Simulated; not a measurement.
**Two runs on BSiCl2F3**

System: BSiCl2F3, SMILES F[Si](F)(F)B(Cl)Cl.
Method of run A: RKS PBE0-D4/def2-TZVPP.

The geometry comes from this level: PBE0-D4/def2-TZVP. Text and figures count atoms from 1; the logs count them from 0 in places.

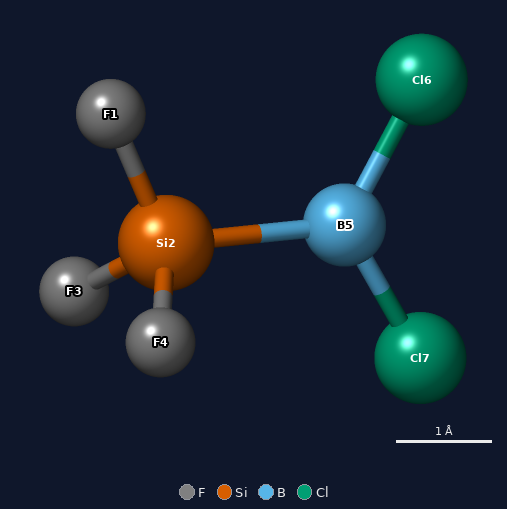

Figure 1. The input geometry (ball-and-stick view, seen at a tilt; atoms are numbered from 1 in the order of the input).

### Input file, run A
```yaml
crystal:
  periodic: [false, false, false]
  atoms:
    - {symbol: F, position_ang: [-0.114009, -1.091379, 1.756702]}
    - {symbol: Si, position_ang: [0.185130, -0.818456, 0.232735]}
    - {symbol: F, position_ang: [-0.671088, -1.842843, -0.609213]}
    - {symbol: F, position_ang: [1.708191, -1.148438, -0.017864]}
    - {symbol: B, position_ang: [-0.232891, 1.072652, -0.304843]}
    - {symbol: Cl, position_ang: [-0.847013, 2.210551, 0.847676]}
    - {symbol: Cl, position_ang: [0.032981, 1.550013, -1.950893]}
basis:
  gaussian: {orbitals: def2-TZVPP}
hamiltonian: {xc: pbe0, dispersion: d4}
output: {orbitals: {seedname: orbitals}}
```

Hardware: 4 CPU threads, shared host.

### Output (run A)
```
Functional definition: PBE0
  parameter a = 0.25
  parameter kappa = 0.804
  parameter beta = 0.06672455060314922
  exchange = (1 - a)*pbe_x(kappa = kappa, mu = beta*pi^2/3) + a*exact_x
  correlation = pbe_c(beta = beta)
1578 factors; their error is unknown
mean field evaluation 1: about -41738.5585 eV, gradient 5.1e1 eV
mean field evaluation 2: about -41735.0416 eV, gradient 7.4e1 eV
mean field evaluation 4: about -41742.1460 eV, gradient 1.7e0 eV
mean field evaluation 8: about -41742.2672 eV, gradient 1.7e-2 eV
mean field -41742.26724492 eV, -1534.0000273260 hartree, gradient 3.0e-5 eV, S^2 0.000000; 0 other end points of the search recorded, 0 dependent functions left out
reference -41742.26727322 eV, -1534.0000283660 hartree; 40, 40 occupied and 210, 210 virtual orbitals, 1578 factors
Total energy: -41742.47606079 eV, -1534.0077011674 hartree
```

The input of run B differs as follows (lines with − go, lines with + come):
```diff
-  gaussian: {orbitals: def2-TZVPP}
+  gaussian: {orbitals: def2-SVP}
```

Predict how the results change.

The total energy of run B is 525.8 kcal/mol higher, which measures the change of settings and not a stability. The HOMO goes from −9.15 to −9.04 eV. The LUMO goes from −2.84 to −2.64 eV. The basis functions go from 250 to 110.

### Output (run B)
```
Functional definition: PBE0
  parameter a = 0.25
  parameter kappa = 0.804
  parameter beta = 0.06672455060314922
  exchange = (1 - a)*pbe_x(kappa = kappa, mu = beta*pi^2/3) + a*exact_x
  correlation = pbe_c(beta = beta)
1008 factors; integrals over basis functions are off by at most 1.1e-3 eV
mean field evaluation 1: about -41716.3013 eV, gradient 4.5e1 eV
mean field evaluation 2: about -41713.5850 eV, gradient 6.3e1 eV
mean field evaluation 4: about -41719.3580 eV, gradient 1.5e0 eV
mean field evaluation 8: about -41719.4659 eV, gradient 4.2e-2 eV
mean field evaluation 16: about -41719.4660 eV, gradient 8.6e-5 eV
mean field -41719.46595097 eV, -1533.1620952284 hartree, gradient 8.6e-5 eV, S^2 0.000000; 0 other end points of the search recorded, 0 dependent functions left out
reference -41719.46597312 eV, -1533.1620960425 hartree; 40, 40 occupied and 70, 70 virtual orbitals, 1008 factors
Total energy: -41719.67476068 eV, -1533.1697688439 hartree
```

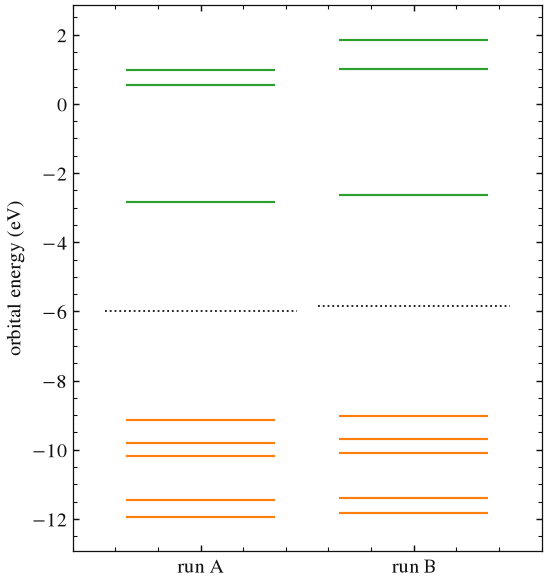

Figure 2. The five highest filled and three lowest empty orbital energies of the two runs; the dotted lines part filled from empty levels. The HOMO–LUMO gap is 6.30 eV in run A and 6.40 eV in run B.

### The two runs side by side

| quantity | run A | run B |
| --- | --- | --- |
| outcome | converged | converged |
| total energy (hartree) | −1534.007701 | −1533.169769 |
| HOMO (eV) | −9.15 | −9.04 |
| LUMO (eV) | −2.84 | −2.64 |
| basis functions | 250 | 110 |
| wall time (shared host) | 5.5 s | 1.9 s |
